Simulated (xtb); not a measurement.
Run report: C2H6O2Si, geometry relaxation (part 2 of 4)

Continued. System: C2H6O2Si, SMILES C=C[SiH](O)O. Method: GFN1-xTB (xtb 6.7.1 later snapshot). 

Geometry of the input (Å):
```
C  0.0787  0.7683  1.6095
C  -0.4648  -0.0955  0.8806
Si 0.1232  -0.6741  -0.7211
O  1.2841  0.3600  -1.0428
O  -1.1350  -0.3331  -1.8487
H  -0.1871  1.0479  2.6439
H  0.9347  1.1799  1.3948
H  -1.3361  -0.5482  1.3558
H  0.4338  -2.0483  -0.8535
H  1.8924  0.0845  -1.7841
H  -1.5888  0.3902  -1.9397
```

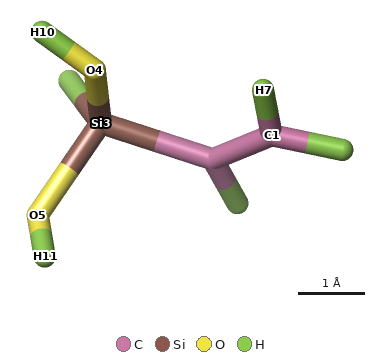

*The structure as given in the input (stick view, seen at a tilt; atoms are numbered from 1 in the order of the input).*

Output, continued:
```
........................................................................
.............................. CYCLE    8 ..............................
........................................................................

 iter      E             dE          RMSdq      gap      omega  full diag
   1    -19.0395841 -0.190396E+02  0.861E-02    4.62       0.0  T
   2    -19.0396292 -0.451455E-04  0.417E-02    4.62       1.0  T
   3    -19.0396307 -0.147169E-05  0.219E-02    4.63       1.4  T
   4    -19.0396317 -0.100126E-05  0.625E-03    4.63       4.8  T
   5    -19.0396321 -0.362816E-06  0.138E-03    4.63      21.9  T
   6    -19.0396321 -0.470298E-08  0.594E-04    4.63      50.8  T
   7    -19.0396321 -0.562782E-09  0.725E-05    4.63     415.8  T
   8    -19.0396321 -0.103562E-10  0.190E-05    4.63    1584.7  T
     SCC iter.                  ...        0 min,  0.001 sec
     gradient                   ...        0 min,  0.002 sec
 * total energy  :   -18.8450086 Eh     change       -0.2046943E-02 Eh
   gradient norm :     0.0192018 Eh/α   predicted    -0.1506999E-02 ( -26.38%)
   displ. norm   :     0.2337884 α      lambda       -0.1647105E-02
   maximum displ.:     0.1007968 α      in ANC's #18, #7, #21, ...

........................................................................
.............................. CYCLE    9 ..............................
........................................................................

 iter      E             dE          RMSdq      gap      omega  full diag
   1    -19.0392865 -0.190393E+02  0.864E-02    4.58       0.0  T
   2    -19.0393325 -0.460170E-04  0.364E-02    4.59       1.0  T
   3    -19.0393352 -0.269001E-05  0.211E-02    4.60       1.4  T
   4    -19.0393367 -0.145570E-05  0.558E-03    4.60       5.4  T
   5    -19.0393369 -0.182573E-06  0.138E-03    4.60      21.8  T
   6    -19.0393369 -0.452187E-08  0.576E-04    4.60      52.4  T
   7    -19.0393369 -0.482768E-09  0.929E-05    4.60     324.7  T
   8    -19.0393369 -0.150138E-10  0.221E-05    4.60    1362.7  T
     SCC iter.                  ...        0 min,  0.001 sec
     gradient                   ...        0 min,  0.002 sec
 * total energy  :   -18.8459051 Eh     change       -0.8965369E-03 Eh
   gradient norm :     0.0335447 Eh/α   predicted    -0.8685667E-03 (  -3.12%)
   displ. norm   :     0.2015258 α      lambda       -0.2015196E-02
   maximum displ.:     0.1030320 α      in ANC's #3, #22, #21, ...

........................................................................
.............................. CYCLE   10 ..............................
........................................................................

 iter      E             dE          RMSdq      gap      omega  full diag
   1    -19.0467328 -0.190467E+02  0.525E-02    4.58       0.0  T
   2    -19.0467368 -0.404651E-05  0.304E-02    4.58       1.0  T
   3    -19.0467369 -0.720765E-07  0.770E-03    4.58       3.9  T
   4    -19.0467371 -0.235004E-06  0.233E-03    4.58      12.9  T
   5    -19.0467372 -0.303933E-07  0.958E-04    4.58      31.5  T
   6    -19.0467372 -0.694546E-08  0.188E-04    4.58     160.2  T
   7    -19.0467372 -0.165780E-09  0.449E-05    4.58     671.3  T
     SCC iter.                  ...        0 min,  0.001 sec
     gradient                   ...        0 min,  0.002 sec
 * total energy  :   -18.8463922 Eh     change       -0.4870735E-03 Eh
   gradient norm :     0.0217833 Eh/α   predicted    -0.1048520E-02 ( 115.27%)
   displ. norm   :     0.1353545 α      lambda       -0.1036596E-02
   maximum displ.:     0.0559775 α      in ANC's #2, #5, #18, ...

........................................................................
.............................. CYCLE   11 ..............................
........................................................................

 iter      E             dE          RMSdq      gap      omega  full diag
   1    -19.0420383 -0.190420E+02  0.357E-02    4.57       0.0  T
   2    -19.0420462 -0.791428E-05  0.143E-02    4.58       2.1  T
   3    -19.0420465 -0.376521E-06  0.848E-03    4.58       3.6  T
   4    -19.0420468 -0.283437E-06  0.226E-03    4.58      13.4  T
   5    -19.0420469 -0.242139E-07  0.545E-04    4.58      55.3  T
   6    -19.0420469 -0.664844E-09  0.247E-04    4.58     122.2  T
   7    -19.0420469 -0.670042E-10  0.549E-05    4.58     549.5  T
   8    -19.0420469 -0.436629E-11  0.950E-06    4.58    3172.9  T
     SCC iter.                  ...        0 min,  0.001 sec
     gradient                   ...        0 min,  0.002 sec
 * total energy  :   -18.8469342 Eh     change       -0.5419995E-03 Eh
   gradient norm :     0.0182859 Eh/α   predicted    -0.5277942E-03 (  -2.62%)
   displ. norm   :     0.0827659 α      lambda       -0.3727794E-03
   maximum displ.:     0.0689048 α      in ANC's #3, #1, #18, ...

........................................................................
.............................. CYCLE   12 ..............................
........................................................................

 iter      E             dE          RMSdq      gap      omega  full diag
   1    -19.0438694 -0.190439E+02  0.170E-02    4.59       0.0  T
   2    -19.0438711 -0.172955E-05  0.815E-03    4.59       3.7  T
   3    -19.0438712 -0.102505E-06  0.460E-03    4.59       6.6  T
   4    -19.0438713 -0.115471E-07  0.953E-04    4.59      31.6  T
   5    -19.0438713 -0.100639E-07  0.463E-04    4.59      65.2  T
   6    -19.0438713 -0.110035E-08  0.138E-04    4.59     218.8  T
   7    -19.0438713 -0.399503E-10  0.185E-05    4.59    1627.3  T
     SCC iter.                  ...        0 min,  0.001 sec
     gradient                   ...        0 min,  0.002 sec
 * total energy  :   -18.8470954 Eh     change       -0.1612345E-03 Eh
   gradient norm :     0.0156955 Eh/α   predicted    -0.1876662E-03 (  16.39%)
   displ. norm   :     0.1148017 α      lambda       -0.3987341E-03
   maximum displ.:     0.0612728 α      in ANC's #3, #2, #1, ...

........................................................................
.............................. CYCLE   13 ..............................
........................................................................

 iter      E             dE          RMSdq      gap      omega  full diag
   1    -19.0434771 -0.190435E+02  0.272E-02    4.58       0.0  T
   2    -19.0434852 -0.808082E-05  0.844E-03    4.58       3.6  T
   3    -19.0434853 -0.101744E-06  0.407E-03    4.58       7.4  T
   4    -19.0434853 -0.250524E-07  0.196E-03    4.58      15.4  T
   5    -19.0434854 -0.180413E-07  0.341E-04    4.58      88.3  T
   6    -19.0434854 -0.425906E-09  0.119E-04    4.58     254.3  T
   7    -19.0434854 -0.370619E-10  0.179E-05    4.58    1680.4  T
     SCC iter.                  ...        0 min,  0.001 sec
     gradient                   ...        0 min,  0.002 sec
 * total energy  :   -18.8473290 Eh     change       -0.2335818E-03 Eh
   gradient norm :     0.0071432 Eh/α   predicted    -0.2019937E-03 ( -13.52%)
   displ. norm   :     0.1430902 α      lambda       -0.2848156E-03
   maximum displ.:     0.0988503 α      in ANC's #3, #2, #22, ...

........................................................................
.............................. CYCLE   14 ..............................
........................................................................

 iter      E             dE          RMSdq      gap      omega  full diag
   1    -19.0428029 -0.190428E+02  0.124E-02    4.57       0.0  T
   2    -19.0428043 -0.148993E-05  0.417E-03    4.57       7.2  T
   3    -19.0428045 -0.165869E-06  0.247E-03    4.57      12.2  T
   4    -19.0428045 -0.305388E-07  0.754E-04    4.57      40.0  T
   5    -19.0428045 -0.222190E-09  0.170E-04    4.57     177.4  T
   6    -19.0428045 -0.128370E-09  0.687E-05    4.57     438.7  T
     SCC iter.                  ...        0 min,  0.001 sec
     gradient                   ...        0 min,  0.002 sec
 * total energy  :   -18.8475403 Eh     change       -0.2112554E-03 Eh
   gradient norm :     0.0097111 Eh/α   predicted    -0.1453242E-03 ( -31.21%)
   displ. norm   :     0.2196180 α      lambda       -0.3675428E-03
   maximum displ.:     0.1856213 α      in ANC's #3, #2, #25, ...

........................................................................
.............................. CYCLE   15 ..............................
........................................................................

 iter      E             dE          RMSdq      gap      omega  full diag
   1    -19.0437274 -0.190437E+02  0.117E-02    4.58       0.0  T
   2    -19.0437293 -0.193340E-05  0.441E-03    4.58       6.8  T
   3    -19.0437294 -0.683523E-07  0.218E-03    4.58      13.8  T
   4    -19.0437294 -0.473911E-08  0.877E-04    4.58      34.4  T
   5    -19.0437294 -0.549143E-09  0.260E-04    4.58     116.1  T
   6    -19.0437294 -0.729081E-09  0.112E-04    4.58     269.4  T
   7    -19.0437294 -0.296758E-10  0.112E-05    4.58    2697.6  T
     SCC iter.                  ...        0 min,  0.001 sec
     gradient                   ...        0 min,  0.002 sec
 * total energy  :   -18.8477697 Eh     change       -0.2294655E-03 Eh
   gradient norm :     0.0059134 Eh/α   predicted    -0.1926369E-03 ( -16.05%)
   displ. norm   :     0.1127891 α      lambda       -0.1005825E-03
   maximum displ.:     0.1000243 α      in ANC's #3, #2, #25, ...

........................................................................
.............................. CYCLE   16 ..............................
........................................................................

 iter      E             dE          RMSdq      gap      omega  full diag
   1    -19.0439895 -0.190440E+02  0.480E-03    4.58       0.0  T
   2    -19.0439896 -0.175477E-06  0.223E-03    4.58      13.5  T
   3    -19.0439896 -0.853752E-08  0.102E-03    4.58      29.4  T
   4    -19.0439896 -0.990038E-09  0.277E-04    4.58     108.7  T
   5    -19.0439896 -0.173348E-09  0.118E-04    4.58     255.0  T
   6    -19.0439896 -0.534079E-10  0.491E-05    4.58     614.0  T
     SCC iter.                  ...        0 min,  0.001 sec
     gradient                   ...        0 min,  0.002 sec
 * total energy  :   -18.8478349 Eh     change       -0.6513946E-04 Eh
   gradient norm :     0.0048945 Eh/α   predicted    -0.5093213E-04 ( -21.81%)
   displ. norm   :     0.0730692 α      lambda       -0.5924047E-04
   maximum displ.:     0.0571737 α      in ANC's #3, #1, #17, ...

........................................................................
.............................. CYCLE   17 ..............................
........................................................................

 iter      E             dE          RMSdq      gap      omega  full diag
   1    -19.0454000 -0.190454E+02  0.505E-03    4.59       0.0  T
   2    -19.0454002 -0.180364E-06  0.232E-03    4.59      13.0  T
   3    -19.0454002 -0.435982E-08  0.120E-03    4.59      25.2  T
   4    -19.0454002 -0.443148E-08  0.377E-04    4.59      79.9  T
   5    -19.0454002 -0.875097E-09  0.105E-04    4.59     287.4  T
   6    -19.0454002 -0.236611E-10  0.988E-06    4.59    3052.3  T
     SCC iter.                  ...        0 min,  0.001 sec
     gradient                   ...        0 min,  0.002 sec
 * total energy  :   -18.8478713 Eh     change       -0.3647162E-04 Eh
   gradient norm :     0.0029345 Eh/α   predicted    -0.2977824E-04 ( -18.35%)
   displ. norm   :     0.1055906 α      lambda       -0.5950607E-04
   maximum displ.:     0.0763113 α      in ANC's #1, #3, #21, ...

........................................................................
.............................. CYCLE   18 ..............................
........................................................................

 iter      E             dE          RMSdq      gap      omega  full diag
   1    -19.0453473 -0.190453E+02  0.748E-03    4.60       0.0  T
   2    -19.0453479 -0.693962E-06  0.253E-03    4.60      11.9  T
   3    -19.0453480 -0.229105E-07  0.140E-03    4.60      21.6  T
   4    -19.0453480 -0.278769E-08  0.452E-04    4.60      66.7  T
   5    -19.0453480 -0.113421E-08  0.213E-04    4.60     141.8  T
   6    -19.0453480 -0.161858E-09  0.644E-05    4.60     467.8  T
   7    -19.0453480 -0.136282E-10  0.990E-06    4.60    3045.9  T
     SCC iter.                  ...        0 min,  0.001 sec
     gradient                   ...        0 min,  0.002 sec
 * total energy  :   -18.8479110 Eh     change       -0.3970467E-04 Eh
   gradient norm :     0.0024618 Eh/α   predicted    -0.3008613E-04 ( -24.23%)
   displ. norm   :     0.1322857 α      lambda       -0.7073619E-04
   maximum displ.:     0.1210013 α      in ANC's #1, #2, #3, ...

........................................................................
.............................. CYCLE   19 ..............................
........................................................................

 iter      E             dE          RMSdq      gap      omega  full diag
   1    -19.0456905 -0.190457E+02  0.690E-03    4.59       0.0  T
   2    -19.0456913 -0.846461E-06  0.238E-03    4.59      12.7  T
   3    -19.0456914 -0.187062E-07  0.105E-03    4.59      28.6  T
   4    -19.0456914 -0.110683E-08  0.433E-04    4.59      69.7  T
   5    -19.0456914 -0.208274E-09  0.144E-04    4.59     209.8  T
   6    -19.0456914 -0.137895E-09  0.536E-05    4.59     562.5  T
     SCC iter.                  ...        0 min,  0.001 sec
     gradient                   ...        0 min,  0.002 sec
 * total energy  :   -18.8479676 Eh     change       -0.5655579E-04 Eh
   gradient norm :     0.0029198 Eh/α   predicted    -0.3598681E-04 ( -36.37%)
   displ. norm   :     0.2419830 α      lambda       -0.1088574E-03
   maximum displ.:     0.2262470 α      in ANC's #1, #2, #13, ...

........................................................................
.............................. CYCLE   20 ..............................
........................................................................

 iter      E             dE          RMSdq      gap      omega  full diag
   1    -19.0446536 -0.190447E+02  0.110E-02    4.57       0.0  T
   2    -19.0446553 -0.173495E-05  0.423E-03    4.57       7.1  T
   3    -19.0446553 -0.412110E-07  0.189E-03    4.57      16.0  T
   4    -19.0446553 -0.315054E-08  0.711E-04    4.57      42.4  T
   5    -19.0446553 -0.109896E-09  0.156E-04    4.57     193.4  T
   6    -19.0446553 -0.422453E-10  0.374E-05    4.57     806.7  T
     SCC iter.                  ...        0 min,  0.001 sec
     gradient                   ...        0 min,  0.002 sec
 * total energy  :   -18.8480324 Eh     change       -0.6484387E-04 Eh
   gradient norm :     0.0043872 Eh/α   predicted    -0.5761618E-04 ( -11.15%)
   displ. norm   :     0.0600607 α      lambda       -0.3052682E-04
   maximum displ.:     0.0479932 α      in ANC's #1, #3, #10, ...
 * RMSD in coord.:     0.6656988 α      energy gain  -0.6357974E-01 Eh

generating ANC from exact Hessian ...
Using Lindh-Hessian (1995)
 Shifting diagonal of input Hessian by    9.5016946109999657E-003
 Lowest  eigenvalues of input Hessian
    0.000000    0.000000    0.000000    0.000000    0.000000    0.000000
    0.010000    0.010243    0.014138    0.016396    0.018878    0.026295
    0.033822    0.044800    0.049425    0.074979    0.094467    0.101517
 Highest eigenvalues
    0.903166    1.039082    1.336916    1.800471    2.059569    2.399481

........................................................................
.............................. CYCLE   21 ..............................
........................................................................
```

The xtb run behind this (11 atoms in its input) took 0.14 s of wall time on one thread of Arm Neoverse V2. Command: `xtb coord --gfn 1 -o lax -c 0 > out.txt`. The host was shared with other jobs.
